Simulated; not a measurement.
## Sr2C (model cell, started as cuprite), mode at Γ of 91.9i cm⁻¹, pattern of space group no. 39: energy from the parent against largest atomic shift, fitted and tested on a withheld row

System: Sr2C (model cell, started as cuprite), mode at Γ of 91.9i cm⁻¹, pattern of space group no. 39, 2 C and 4 Sr in the cell. Cell as run: a = 5.991, b = 5.991, c = 5.991 Å, angles 90.0, 90.0, 90.0°, 6 atoms. From the study “What Sr2C (model cell, started as cuprite) distorts into”.

Method: DFT PBE, scalar-relativistic, plane waves, PAW. Settings shared by all rows: cutoff 420 eV, 6×6×6 k-mesh, Methfessel-Paxton occupations, smearing width 0.15 eV. Each path keeps the symmetry of its pattern, so a lower phase may lie along a pattern not tried. An optical mode within 15 cm⁻¹ of zero is at the mercy of small errors in the force constants, and even its sign is uncertain. The starting cell was built on a prototype and not taken from a measurement, so the phase need not exist.

Results; the value marked ? is withheld:

```csv
largest atomic shift (Å),energy from the parent (meV/atom)
0,0.00
0.04,-0.46
0.08,?
0.14,-5.18
0.22,-11.02
0.32,-17.94
0.45,-21.38
0.6,-13.39
```

Q: Fit the rows given and predict the energy from the parent at largest atomic shift = 0.08 Å.

**Law.** Measured from the parent, where it is zero, the energy is expanded in even powers of the amplitude, as for a mode whose two signs are alike. In symbols, E = c2 u² + c4 u⁴ + c6 u⁶, with energy from the parent in meV/atom.

**Fit.** Least squares on 6 rows gives c2 = -273.828, c4 = 1057.79 and c6 = -1112.6.

| largest atomic shift (Å) | computed | fit | computed − fit |
| --- | --- | --- | --- |
| 0.04 | -0.46 | -0.435 | -0.025 |
| 0.14 | -5.18 | -4.969 | -0.211 |
| 0.22 | -11.02 | -10.901 | -0.119 |
| 0.32 | -17.94 | -18.143 | 0.203 |
| 0.45 | -21.38 | -21.313 | -0.067 |
| 0.6 | -13.39 | -13.398 | 0.008 |

The quadratic term is negative, so the parent is unstable along this mode; the fit's minimum lies at u = 0.426 Å, 21.5 meV/atom down.

**Prediction.** At largest atomic shift = 0.08 Å the law predicts -1.709 meV/atom. The computed value is -1.82 meV/atom, 0.111 below the prediction. The row lies between fitted rows, so this is an interpolation. The miss is about equal to the rms residual of the fit, 0.132.

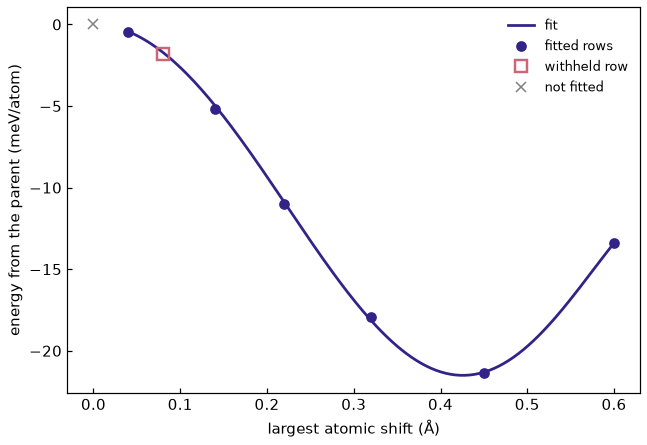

The rows, the fitted law and the withheld row.

Wall times in the study that this comes from, which may hold more runs than are used here (PBE, Sr2C, 6 atoms, cutoff 420 eV), all on 8 threads of Arm Neoverse V1, shared host:

| run | k-mesh | runs | wall time |
| --- | --- | --- | --- |
| SCF | 4×4×4 | 1 | 1.1 s |
| cell relaxation | 4×4×4 | 1 | 3 s |
| cell relaxation | 6×6×6 | 5 | 2.6 to 53 s each |
| DFPT phonons | 6×6×6 | 2 | 23 to 85 s each |
| SCF | 6×6×6 | 27 | 1.1 to 6.2 s each |
| cell relaxation | 6×6×8 | 1 | 13 s |
| DFPT phonons | 6×6×8 | 1 | 42 s |

[Logs are printed without paths, hosts, clocks, repeated set-up lines and the standing remarks that a program may print on its own settings, such as how far it seeks lower states.]

[Hosts, paths, dates, database ids (printed as entryN), source tags and the programs' standing remarks are cut or masked in the printed files.]
